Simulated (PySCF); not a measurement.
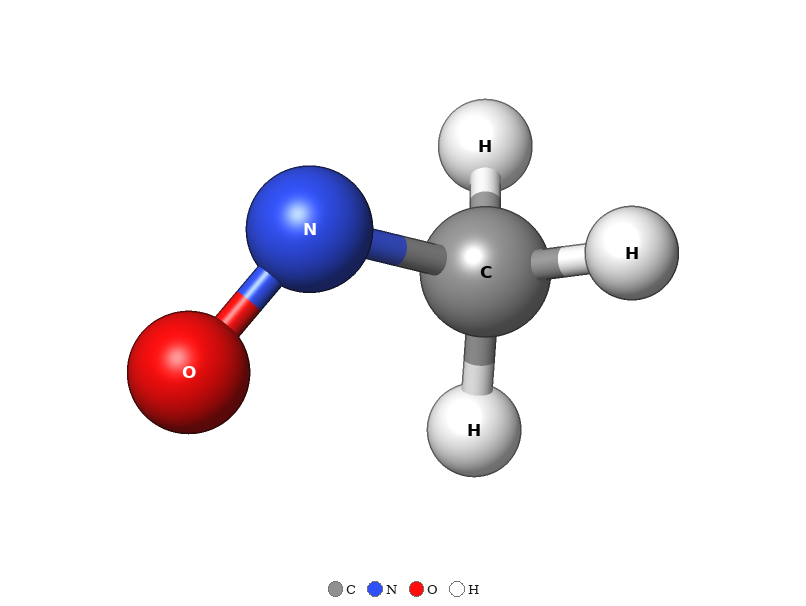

The computed structure is the end point of a PBE0-D3(BJ)/def2-SVP optimisation. No frequency run is at hand to confirm it as a minimum. Program: PySCF 2.14.0.

At this fixed geometry, give HOMO–LUMO gap (eV), dipole (D) at these levels: B3LYP/6-31G-J; B3LYP/aug-cc-pVTZ-J; B3LYP/pcJ-0; B3LYP/pcJ-2; B97-2/pcJ-1; CAM-B3LYP/pcJ-1; KT2/pcJ-1; LDA/pcJ-1; PBE/pcJ-1; PBE0/pcJ-1.

| level | HOMO–LUMO gap (eV) | dipole (D) |
| --- | --- | --- |
| B3LYP/6-31G-J | 3.75 | 2.70 |
| B3LYP/aug-cc-pVTZ-J | 3.90 | 2.46 |
| B3LYP/pcJ-0 | 3.63 | 2.52 |
| B3LYP/pcJ-2 | 3.91 | 2.49 |
| B97-2/pcJ-1 | 4.04 | 2.49 |
| CAM-B3LYP/pcJ-1 | 7.30 | 2.55 |
| KT2/pcJ-1 | 1.80 | 2.32 |
| LDA/pcJ-1 | 1.28 | 2.52 |
| PBE/pcJ-1 | 1.41 | 2.36 |
| PBE0/pcJ-1 | 4.45 | 2.51 |

The run warned: near a triplet instability: FC and SD terms are unreliable.

Run times: 10 timed runs behind this (inputs of 6 atoms) took 1.9 to 13 s of wall time each (median 5.1 s), on one thread of Arm Neoverse V1. The hosts were shared with other jobs, which can slow a run.
